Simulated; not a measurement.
## Run report: SiHOF, molecular dynamics (part 1 of 5)

SiHOF, computed with RKS PBE0-D4/def2-SVP.

It belongs to a series of runs on one base structure; here: dynamics from the highest image of the converged band. Figures and captions count atoms from 1; the log counts them from 0 in places.

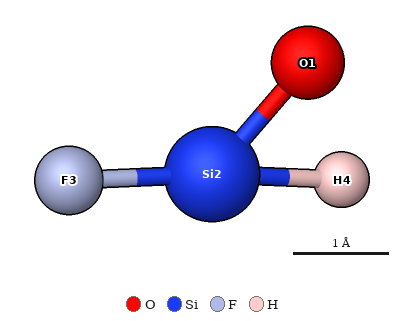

**Figure 1.** The starting structure (ball-and-stick view, seen at a tilt; atoms are numbered from 1 in the order of the input). Bond lengths as drawn: F–Si 1.61 Å, H–Si 1.53 Å and O–Si 1.57 Å.

The input:
```yaml
crystal:
  periodic: [false, false, false]
  atoms:
    - { symbol: O, position_ang: [-0.763953, 0.847759, 0.385452] }
    - { symbol: Si, position_ang: [0.254001, -0.236332, -0.102418] }
    - { symbol: F, position_ang: [1.06207, -1.253218, 0.850061] }
    - { symbol: H, position_ang: [-0.496618, 0.58149, -1.153395] }
basis:
  gaussian: { orbitals: def2-SVP }
hamiltonian:
  xc: pbe0
  dispersion: d4
md:
  timestep: 0.5
  n_steps: 200
  ensemble: nve
  temperature: 300.0
  initial_velocities: maxwell_boltzmann
  seed: 9910
```

Run as:
```bash
dft run input.yaml --threads 1 --pin off --max-ram 2048MiB --backend cpu --events-out ev --progress --plain --runs-dir out
```

What the program printed:
```
Engine: dft, x86_64-unknown-linux-gnu
Functional definition: PBE0
  parameter a = 0.25
  parameter kappa = 0.804
  parameter beta = 0.06672455060314922
  exchange = (1 - a)*pbe_x(kappa = kappa, mu = beta*pi^2/3) + a*exact_x
  correlation = pbe_c(beta = beta)
501 factors; integrals over basis functions are off by at most 4.0e-4 eV
mean field evaluation 1: about -12633.8976 eV, gradient 6.4e1 eV
mean field evaluation 2: about -12555.0238 eV, gradient 1.7e2 eV
mean field evaluation 4: about -12641.8114 eV, gradient 1.6e1 eV
mean field evaluation 8: about -12642.2353 eV, gradient 1.3e-1 eV
mean field -12642.23598336 eV, -464.5936031733 hartree, gradient 3.9e-5 eV, S^2 0.000000; 0 other end points of the search recorded, 0 dependent functions left out
the calculation of the forces begins
reference -12642.23600273 eV, -464.5936038851 hartree; 16, 16 occupied and 35, 35 virtual orbitals, 501 factors
md step     0: t =     0.00 fs  T =   300.0 K  F+E_penalty+E_count = -12642.27889368 eV  E_kin = 0.077556 eV  conserved = -12642.20133768 eV  (24 SCF iters)
these checks for a lower state are left out or cut short: starts, cluster_reference, orbital_swaps, neighbouring_geometries, increment
501 factors; integrals over basis functions are off by at most 4.0e-4 eV
mean field evaluation 16: about -12642.2342 eV, gradient 1.5e-3 eV
mean field -12642.23468327 eV, -464.5935553957 hartree, gradient 1.1e-5 eV, S^2 0.000000; 0 other end points of the search recorded, 0 dependent functions left out
the calculation of the forces begins
reference -12642.23470268 eV, -464.5935561090 hartree; 16, 16 occupied and 35, 35 virtual orbitals, 501 factors
md step     1: t =     0.50 fs  T =   295.2 K  F+E_penalty+E_count = -12642.27762022 eV  E_kin = 0.076302 eV  conserved = -12642.20131802 eV  (26 SCF iters)
[... from here on the SCF iterations and repeated set-up lines of each step are left out, up to the last step ...]
md step     2: t =     1.00 fs  T =   281.0 K  F+E_penalty+E_count = -12642.27390938 eV  E_kin = 0.072633 eV  conserved = -12642.20127672 eV  (26 SCF iters)
md step     3: t =     1.50 fs  T =   259.8 K  F+E_penalty+E_count = -12642.26838632 eV  E_kin = 0.067164 eV  conserved = -12642.20122235 eV  (26 SCF iters)
md step     4: t =     2.00 fs  T =   234.9 K  F+E_penalty+E_count = -12642.26189787 eV  E_kin = 0.060736 eV  conserved = -12642.20116237 eV  (26 SCF iters)
md step     5: t =     2.50 fs  T =   210.0 K  F+E_penalty+E_count = -12642.25538734 eV  E_kin = 0.054283 eV  conserved = -12642.20110404 eV  (26 SCF iters)
md step     6: t =     3.00 fs  T =   188.5 K  F+E_penalty+E_count = -12642.24978061 eV  E_kin = 0.048728 eV  conserved = -12642.20105267 eV  (25 SCF iters)
md step     7: t =     3.50 fs  T =   173.6 K  F+E_penalty+E_count = -12642.24589812 eV  E_kin = 0.044886 eV  conserved = -12642.20101200 eV  (26 SCF iters)
md step     8: t =     4.00 fs  T =   167.9 K  F+E_penalty+E_count = -12642.24439289 eV  E_kin = 0.043409 eV  conserved = -12642.20098409 eV  (26 SCF iters)
md step     9: t =     4.50 fs  T =   173.1 K  F+E_penalty+E_count = -12642.24571507 eV  E_kin = 0.044746 eV  conserved = -12642.20096951 eV  (26 SCF iters)
md step    10: t =     5.00 fs  T =   190.1 K  F+E_penalty+E_count = -12642.25010117 eV  E_kin = 0.049134 eV  conserved = -12642.20096742 eV  (26 SCF iters)
md step    11: t =     5.50 fs  T =   219.0 K  F+E_penalty+E_count = -12642.25758737 eV  E_kin = 0.056612 eV  conserved = -12642.20097550 eV  (26 SCF iters)
md step    12: t =     6.00 fs  T =   259.4 K  F+E_penalty+E_count = -12642.26804743 eV  E_kin = 0.067058 eV  conserved = -12642.20098982 eV  (26 SCF iters)
md step    13: t =     6.50 fs  T =   310.4 K  F+E_penalty+E_count = -12642.28125694 eV  E_kin = 0.080252 eV  conserved = -12642.20100461 eV  (26 SCF iters)
md step    14: t =     7.00 fs  T =   371.2 K  F+E_penalty+E_count = -12642.29698631 eV  E_kin = 0.095974 eV  conserved = -12642.20101258 eV  (26 SCF iters)
md step    15: t =     7.50 fs  T =   441.4 K  F+E_penalty+E_count = -12642.31512068 eV  E_kin = 0.114116 eV  conserved = -12642.20100485 eV  (25 SCF iters)
md step    16: t =     8.00 fs  T =   521.5 K  F+E_penalty+E_count = -12642.33580137 eV  E_kin = 0.134830 eV  conserved = -12642.20097168 eV  (25 SCF iters)
md step    17: t =     8.50 fs  T =   613.8 K  F+E_penalty+E_count = -12642.35957423 eV  E_kin = 0.158669 eV  conserved = -12642.20090509 eV  (25 SCF iters)
md step    18: t =     9.00 fs  T =   722.2 K  F+E_penalty+E_count = -12642.38751341 eV  E_kin = 0.186713 eV  conserved = -12642.20080032 eV  (25 SCF iters, 3 dispersion substeps)
md step    19: t =     9.50 fs  T =   853.4 K  F+E_penalty+E_count = -12642.42128572 eV  E_kin = 0.220624 eV  conserved = -12642.20066189 eV  (25 SCF iters, 3 dispersion substeps)
md step    20: t =    10.00 fs  T =  1015.8 K  F+E_penalty+E_count = -12642.46309769 eV  E_kin = 0.262595 eV  conserved = -12642.20050257 eV  (25 SCF iters, 3 dispersion substeps)
md step    21: t =    10.50 fs  T =  1219.1 K  F+E_penalty+E_count = -12642.51549796 eV  E_kin = 0.315151 eV  conserved = -12642.20034706 eV  (25 SCF iters, 3 dispersion substeps)
md step    22: t =    11.00 fs  T =  1472.9 K  F+E_penalty+E_count = -12642.58101425 eV  E_kin = 0.380784 eV  conserved = -12642.20022977 eV  (25 SCF iters, 3 dispersion substeps)
md step    23: t =    11.50 fs  T =  1785.1 K  F+E_penalty+E_count = -12642.66166120 eV  E_kin = 0.461473 eV  conserved = -12642.20018823 eV  (25 SCF iters, 3 dispersion substeps)
md step    24: t =    12.00 fs  T =  2159.0 K  F+E_penalty+E_count = -12642.75840994 eV  E_kin = 0.558155 eV  conserved = -12642.20025496 eV  (25 SCF iters, 3 dispersion substeps)
md step    25: t =    12.50 fs  T =  2592.8 K  F+E_penalty+E_count = -12642.87074454 eV  E_kin = 0.670297 eV  conserved = -12642.20044791 eV  (25 SCF iters, 3 dispersion substeps)
md step    26: t =    13.00 fs  T =  3077.8 K  F+E_penalty+E_count = -12642.99643413 eV  E_kin = 0.795670 eV  conserved = -12642.20076417 eV  (25 SCF iters, 3 dispersion substeps)
md step    27: t =    13.50 fs  T =  3599.0 K  F+E_penalty+E_count = -12643.13160133 eV  E_kin = 0.930423 eV  conserved = -12642.20117864 eV  (25 SCF iters, 3 dispersion substeps)
md step    28: t =    14.00 fs  T =  4136.8 K  F+E_penalty+E_count = -12643.27109062 eV  E_kin = 1.069441 eV  conserved = -12642.20164987 eV  (25 SCF iters, 3 dispersion substeps)
md step    29: t =    14.50 fs  T =  4668.6 K  F+E_penalty+E_count = -12643.40905837 eV  E_kin = 1.206931 eV  conserved = -12642.20212783 eV  (25 SCF iters, 3 dispersion substeps)
md step    30: t =    15.00 fs  T =  5172.1 K  F+E_penalty+E_count = -12643.53966479 eV  E_kin = 1.337103 eV  conserved = -12642.20256198 eV  (25 SCF iters, 3 dispersion substeps)
md step    31: t =    15.50 fs  T =  5627.5 K  F+E_penalty+E_count = -12643.65773729 eV  E_kin = 1.454824 eV  conserved = -12642.20291353 eV  (24 SCF iters, 3 dispersion substeps)
md step    32: t =    16.00 fs  T =  6019.3 K  F+E_penalty+E_count = -12643.75927731 eV  E_kin = 1.556117 eV  conserved = -12642.20316024 eV  (24 SCF iters, 3 dispersion substeps)
md step    33: t =    16.50 fs  T =  6337.8 K  F+E_penalty+E_count = -12643.84173976 eV  E_kin = 1.638443 eV  conserved = -12642.20329689 eV  (24 SCF iters, 3 dispersion substeps)
md step    34: t =    17.00 fs  T =  6578.8 K  F+E_penalty+E_count = -12643.90407208 eV  E_kin = 1.700738 eV  conserved = -12642.20333362 eV  (24 SCF iters, 3 dispersion substeps)
md step    35: t =    17.50 fs  T =  6743.2 K  F+E_penalty+E_count = -12643.94655007 eV  E_kin = 1.743259 eV  conserved = -12642.20329068 eV  (24 SCF iters, 3 dispersion substeps)
md step    36: t =    18.00 fs  T =  6836.2 K  F+E_penalty+E_count = -12643.97048611 eV  E_kin = 1.767295 eV  conserved = -12642.20319149 eV  (24 SCF iters, 3 dispersion substeps)
md step    37: t =    18.50 fs  T =  6865.4 K  F+E_penalty+E_count = -12643.97789573 eV  E_kin = 1.774837 eV  conserved = -12642.20305894 eV  (24 SCF iters, 3 dispersion substeps)
md step    38: t =    19.00 fs  T =  6840.0 K  F+E_penalty+E_count = -12643.97117848 eV  E_kin = 1.768267 eV  conserved = -12642.20291152 eV  (24 SCF iters, 3 dispersion substeps)
md step    39: t =    19.50 fs  T =  6769.6 K  F+E_penalty+E_count = -12643.95285231 eV  E_kin = 1.750089 eV  conserved = -12642.20276370 eV  (24 SCF iters, 3 dispersion substeps)
md step    40: t =    20.00 fs  T =  6663.8 K  F+E_penalty+E_count = -12643.92534970 eV  E_kin = 1.722725 eV  conserved = -12642.20262494 eV  (24 SCF iters, 3 dispersion substeps)
md step    41: t =    20.50 fs  T =  6530.9 K  F+E_penalty+E_count = -12643.89088100 eV  E_kin = 1.688379 eV  conserved = -12642.20250210 eV  (24 SCF iters, 3 dispersion substeps)
md step    42: t =    21.00 fs  T =  6378.4 K  F+E_penalty+E_count = -12643.85135047 eV  E_kin = 1.648952 eV  conserved = -12642.20239856 eV  (24 SCF iters, 3 dispersion substeps)
md step    43: t =    21.50 fs  T =  6212.3 K  F+E_penalty+E_count = -12643.80831350 eV  E_kin = 1.605996 eV  conserved = -12642.20231740 eV  (24 SCF iters, 3 dispersion substeps)
md step    44: t =    22.00 fs  T =  6037.0 K  F+E_penalty+E_count = -12643.76294847 eV  E_kin = 1.560688 eV  conserved = -12642.20226078 eV  (24 SCF iters, 3 dispersion substeps)
md step    45: t =    22.50 fs  T =  5855.7 K  F+E_penalty+E_count = -12643.71603664 eV  E_kin = 1.513807 eV  conserved = -12642.20223000 eV  (24 SCF iters, 3 dispersion substeps)
md step    46: t =    23.00 fs  T =  5669.7 K  F+E_penalty+E_count = -12643.66794954 eV  E_kin = 1.465724 eV  conserved = -12642.20222535 eV  (24 SCF iters, 3 dispersion substeps)
md step    47: t =    23.50 fs  T =  5478.9 K  F+E_penalty+E_count = -12643.61864900 eV  E_kin = 1.416403 eV  conserved = -12642.20224610 eV  (24 SCF iters, 3 dispersion substeps)
md step    48: t =    24.00 fs  T =  5281.7 K  F+E_penalty+E_count = -12643.56770300 eV  E_kin = 1.365413 eV  conserved = -12642.20228978 eV  (24 SCF iters, 3 dispersion substeps)
md step    49: t =    24.50 fs  T =  5074.9 K  F+E_penalty+E_count = -12643.51431881 eV  E_kin = 1.311966 eV  conserved = -12642.20235289 eV  (24 SCF iters, 3 dispersion substeps)
md step    50: t =    25.00 fs  T =  4854.4 K  F+E_penalty+E_count = -12643.45738782 eV  E_kin = 1.254957 eV  conserved = -12642.20243081 eV  (24 SCF iters, 3 dispersion substeps)
md step    51: t =    25.50 fs  T =  4614.9 K  F+E_penalty+E_count = -12643.39555031 eV  E_kin = 1.193032 eV  conserved = -12642.20251807 eV  (24 SCF iters, 3 dispersion substeps)
md step    52: t =    26.00 fs  T =  4350.5 K  F+E_penalty+E_count = -12643.32728920 eV  E_kin = 1.124682 eV  conserved = -12642.20260701 eV  (24 SCF iters, 3 dispersion substeps)
md step    53: t =    26.50 fs  T =  4055.3 K  F+E_penalty+E_count = -12643.25106353 eV  E_kin = 1.048375 eV  conserved = -12642.20268868 eV  (24 SCF iters, 3 dispersion substeps)
md step    54: t =    27.00 fs  T =  3724.0 K  F+E_penalty+E_count = -12643.16548076 eV  E_kin = 0.962731 eV  conserved = -12642.20274994 eV  (24 SCF iters, 3 dispersion substeps)
md step    55: t =    27.50 fs  T =  3352.8 K  F+E_penalty+E_count = -12643.06953895 eV  E_kin = 0.866771 eV  conserved = -12642.20276843 eV  (24 SCF iters, 3 dispersion substeps)
md step    56: t =    28.00 fs  T =  2940.9 K  F+E_penalty+E_count = -12642.96299855 eV  E_kin = 0.760287 eV  conserved = -12642.20271164 eV  (24 SCF iters, 3 dispersion substeps)
md step    57: t =    28.50 fs  T =  2492.6 K  F+E_penalty+E_count = -12642.84691246 eV  E_kin = 0.644374 eV  conserved = -12642.20253830 eV  (24 SCF iters, 3 dispersion substeps)
md step    58: t =    29.00 fs  T =  2019.5 K  F+E_penalty+E_count = -12642.72427855 eV  E_kin = 0.522073 eV  conserved = -12642.20220601 eV  (24 SCF iters, 3 dispersion substeps)
md step    59: t =    29.50 fs  T =  1543.3 K  F+E_penalty+E_count = -12642.60067416 eV  E_kin = 0.398983 eV  conserved = -12642.20169080 eV  (25 SCF iters, 3 dispersion substeps)
md step    60: t =    30.00 fs  T =  1096.9 K  F+E_penalty+E_count = -12642.48458953 eV  E_kin = 0.283582 eV  conserved = -12642.20100775 eV  (25 SCF iters, 3 dispersion substeps)
md step    61: t =    30.50 fs  T =   722.8 K  F+E_penalty+E_count = -12642.38710201 eV  E_kin = 0.186866 eV  conserved = -12642.20023650 eV  (25 SCF iters, 3 dispersion substeps)
md step    62: t =    31.00 fs  T =   468.1 K  F+E_penalty+E_count = -12642.32055096 eV  E_kin = 0.121026 eV  conserved = -12642.19952495 eV  (25 SCF iters, 3 dispersion substeps)
md step    63: t =    31.50 fs  T =   375.7 K  F+E_penalty+E_count = -12642.29618398 eV  E_kin = 0.097125 eV  conserved = -12642.19905931 eV  (25 SCF iters, 3 dispersion substeps)
md step    64: t =    32.00 fs  T =   473.0 K  F+E_penalty+E_count = -12642.32127765 eV  E_kin = 0.122280 eV  conserved = -12642.19899746 eV  (25 SCF iters, 3 dispersion substeps)
md step    65: t =    32.50 fs  T =   763.4 K  F+E_penalty+E_count = -12642.39675217 eV  E_kin = 0.197355 eV  conserved = -12642.19939670 eV  (25 SCF iters, 3 dispersion substeps)
md step    66: t =    33.00 fs  T =  1223.0 K  F+E_penalty+E_count = -12642.51635233 eV  E_kin = 0.316173 eV  conserved = -12642.20017973 eV  (24 SCF iters, 3 dispersion substeps)
md step    67: t =    33.50 fs  T =  1805.3 K  F+E_penalty+E_count = -12642.66787302 eV  E_kin = 0.466709 eV  conserved = -12642.20116427 eV  (24 SCF iters, 3 dispersion substeps)
md step    68: t =    34.00 fs  T =  2451.8 K  F+E_penalty+E_count = -12642.83596672 eV  E_kin = 0.633829 eV  conserved = -12642.20213788 eV  (24 SCF iters, 3 dispersion substeps)
md step    69: t =    34.50 fs  T =  3104.1 K  F+E_penalty+E_count = -12643.00540372 eV  E_kin = 0.802471 eV  conserved = -12642.20293235 eV  (24 SCF iters, 3 dispersion substeps)
md step    70: t =    35.00 fs  T =  3714.2 K  F+E_penalty+E_count = -12643.16366854 eV  E_kin = 0.960206 eV  conserved = -12642.20346234 eV  (24 SCF iters, 3 dispersion substeps)
md step    71: t =    35.50 fs  T =  4249.4 K  F+E_penalty+E_count = -12643.30229347 eV  E_kin = 1.098567 eV  conserved = -12642.20372669 eV  (24 SCF iters, 3 dispersion substeps)
md step    72: t =    36.00 fs  T =  4692.7 K  F+E_penalty+E_count = -12643.41694150 eV  E_kin = 1.213170 eV  conserved = -12642.20377191 eV  (24 SCF iters, 3 dispersion substeps)
md step    73: t =    36.50 fs  T =  5040.4 K  F+E_penalty+E_count = -12643.50670841 eV  E_kin = 1.303044 eV  conserved = -12642.20366438 eV  (24 SCF iters, 3 dispersion substeps)
md step    74: t =    37.00 fs  T =  5298.1 K  F+E_penalty+E_count = -12643.57312501 eV  E_kin = 1.369662 eV  conserved = -12642.20346319 eV  (24 SCF iters, 3 dispersion substeps)
md step    75: t =    37.50 fs  T =  5477.4 K  F+E_penalty+E_count = -12643.61922895 eV  E_kin = 1.416015 eV  conserved = -12642.20321393 eV  (24 SCF iters, 3 dispersion substeps)
md step    76: t =    38.00 fs  T =  5592.9 K  F+E_penalty+E_count = -12643.64883418 eV  E_kin = 1.445882 eV  conserved = -12642.20295176 eV  (24 SCF iters, 3 dispersion substeps)
md step    77: t =    38.50 fs  T =  5660.2 K  F+E_penalty+E_count = -12643.66597725 eV  E_kin = 1.463275 eV  conserved = -12642.20270244 eV  (24 SCF iters, 3 dispersion substeps)
md step    78: t =    39.00 fs  T =  5694.0 K  F+E_penalty+E_count = -12643.67450415 eV  E_kin = 1.472021 eV  conserved = -12642.20248294 eV  (24 SCF iters, 3 dispersion substeps)
md step    79: t =    39.50 fs  T =  5707.4 K  F+E_penalty+E_count = -12643.67779108 eV  E_kin = 1.475490 eV  conserved = -12642.20230140 eV  (24 SCF iters, 3 dispersion substeps)
md step    80: t =    40.00 fs  T =  5711.2 K  F+E_penalty+E_count = -12643.67860665 eV  E_kin = 1.476447 eV  conserved = -12642.20215925 eV  (25 SCF iters, 3 dispersion substeps)
md step    81: t =    40.50 fs  T =  5713.5 K  F+E_penalty+E_count = -12643.67909909 eV  E_kin = 1.477045 eV  conserved = -12642.20205451 eV  (24 SCF iters, 3 dispersion substeps)
md step    82: t =    41.00 fs  T =  5720.5 K  F+E_penalty+E_count = -12643.68084454 eV  E_kin = 1.478860 eV  conserved = -12642.20198474 eV  (24 SCF iters, 3 dispersion substeps)
md step    83: t =    41.50 fs  T =  5736.3 K  F+E_penalty+E_count = -12643.68488937 eV  E_kin = 1.482941 eV  conserved = -12642.20194876 eV  (24 SCF iters, 3 dispersion substeps)
md step    84: t =    42.00 fs  T =  5762.9 K  F+E_penalty+E_count = -12643.69176856 eV  E_kin = 1.489824 eV  conserved = -12642.20194461 eV  (24 SCF iters, 3 dispersion substeps)
md step    85: t =    42.50 fs  T =  5800.5 K  F+E_penalty+E_count = -12643.70152038 eV  E_kin = 1.499549 eV  conserved = -12642.20197183 eV  (24 SCF iters, 3 dispersion substeps)
md step    86: t =    43.00 fs  T =  5847.4 K  F+E_penalty+E_count = -12643.71369796 eV  E_kin = 1.511669 eV  conserved = -12642.20202891 eV  (24 SCF iters, 3 dispersion substeps)
md step    87: t =    43.50 fs  T =  5900.0 K  F+E_penalty+E_count = -12643.72738479 eV  E_kin = 1.525268 eV  conserved = -12642.20211688 eV  (24 SCF iters, 3 dispersion substeps)
md step    88: t =    44.00 fs  T =  5952.9 K  F+E_penalty+E_count = -12643.74118055 eV  E_kin = 1.538944 eV  conserved = -12642.20223641 eV  (24 SCF iters, 3 dispersion substeps)
md step    89: t =    44.50 fs  T =  5998.7 K  F+E_penalty+E_count = -12643.75316059 eV  E_kin = 1.550771 eV  conserved = -12642.20238948 eV  (24 SCF iters, 3 dispersion substeps)
md step    90: t =    45.00 fs  T =  6027.6 K  F+E_penalty+E_count = -12643.76082812 eV  E_kin = 1.558254 eV  conserved = -12642.20257382 eV  (24 SCF iters, 3 dispersion substeps)
md step    91: t =    45.50 fs  T =  6028.0 K  F+E_penalty+E_count = -12643.76112995 eV  E_kin = 1.558347 eV  conserved = -12642.20278252 eV  (24 SCF iters, 3 dispersion substeps)
md step    92: t =    46.00 fs  T =  5986.3 K  F+E_penalty+E_count = -12643.75056867 eV  E_kin = 1.547568 eV  conserved = -12642.20300103 eV  (24 SCF iters, 3 dispersion substeps)
md step    93: t =    46.50 fs  T =  5888.2 K  F+E_penalty+E_count = -12643.72542857 eV  E_kin = 1.522225 eV  conserved = -12642.20320391 eV  (24 SCF iters, 3 dispersion substeps)
md step    94: t =    47.00 fs  T =  5720.2 K  F+E_penalty+E_count = -12643.68214198 eV  E_kin = 1.478788 eV  conserved = -12642.20335371 eV  (24 SCF iters, 3 dispersion substeps)
md step    95: t =    47.50 fs  T =  5471.3 K  F+E_penalty+E_count = -12643.61783201 eV  E_kin = 1.414431 eV  conserved = -12642.20340145 eV  (24 SCF iters, 3 dispersion substeps)
md step    96: t =    48.00 fs  T =  5135.9 K  F+E_penalty+E_count = -12643.53103454 eV  E_kin = 1.327741 eV  conserved = -12642.20329344 eV  (24 SCF iters, 3 dispersion substeps)
md step    97: t =    48.50 fs  T =  4717.3 K  F+E_penalty+E_count = -12643.42250052 eV  E_kin = 1.219515 eV  conserved = -12642.20298592 eV  (24 SCF iters, 3 dispersion substeps)
md step    98: t =    49.00 fs  T =  4229.4 K  F+E_penalty+E_count = -12643.29585566 eV  E_kin = 1.093384 eV  conserved = -12642.20247142 eV  (24 SCF iters, 3 dispersion substeps)
md step    99: t =    49.50 fs  T =  3697.9 K  F+E_penalty+E_count = -12643.15778061 eV  E_kin = 0.955988 eV  conserved = -12642.20179224 eV  (24 SCF iters, 3 dispersion substeps)
md step   100: t =    50.00 fs  T =  3157.9 K  F+E_penalty+E_count = -12643.01742992 eV  E_kin = 0.816375 eV  conserved = -12642.20105459 eV  (24 SCF iters, 3 dispersion substeps)
md step   101: t =    50.50 fs  T =  2647.8 K  F+E_penalty+E_count = -12642.88492925 eV  E_kin = 0.684520 eV  conserved = -12642.20040885 eV  (25 SCF iters, 3 dispersion substeps)
md step   102: t =    51.00 fs  T =  2201.8 K  F+E_penalty+E_count = -12642.76921427 eV  E_kin = 0.569215 eV  conserved = -12642.19999930 eV  (24 SCF iters, 3 dispersion substeps)
md step   103: t =    51.50 fs  T =  1841.3 K  F+E_penalty+E_count = -12642.67592346 eV  E_kin = 0.476019 eV  conserved = -12642.19990401 eV  (25 SCF iters, 3 dispersion substeps)
md step   104: t =    52.00 fs  T =  1570.9 K  F+E_penalty+E_count = -12642.60621212 eV  E_kin = 0.406112 eV  conserved = -12642.20010027 eV  (25 SCF iters, 3 dispersion substeps)
md step   105: t =    52.50 fs  T =  1379.1 K  F+E_penalty+E_count = -12642.55700544 eV  E_kin = 0.356526 eV  conserved = -12642.20047926 eV  (25 SCF iters, 3 dispersion substeps)
md step   106: t =    53.00 fs  T =  1244.1 K  F+E_penalty+E_count = -12642.52251417 eV  E_kin = 0.321614 eV  conserved = -12642.20089995 eV  (25 SCF iters, 3 dispersion substeps)
md step   107: t =    53.50 fs  T =  1141.2 K  F+E_penalty+E_count = -12642.49626769 eV  E_kin = 0.295021 eV  conserved = -12642.20124623 eV  (25 SCF iters, 3 dispersion substeps)
```

Time and hardware: the PBE0-D4/def2-SVP dynamics run behind this (4 atoms in its input) took 1.8 min on one thread of Intel Xeon 6975P-C (Granite Rapids), with a peak memory of 0.11 GiB. The host was shared, so the time is rough. The program was a development build.
